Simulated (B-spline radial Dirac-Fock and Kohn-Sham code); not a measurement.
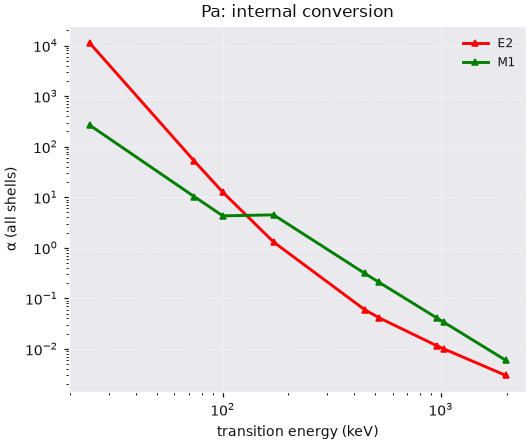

Total internal conversion coefficients against transition energy, at the marked points and joined by straight lines (also across edges). The total sums all shells and leaves out internal pair formation. Species: protactinium (Z = 91). Computed with a radial B-spline solver: a Dirac–Hartree–Slater potential of the neutral atom, no hole, surface-current nucleus.

Above what energy does an E2 transition emit more photons than conversion electrons?

Answer. Between 171 and 448 keV, where α drops through 1.

How do the multipoles rank at 24.5 keV?

Answer. E2 (11300), M1 (268).
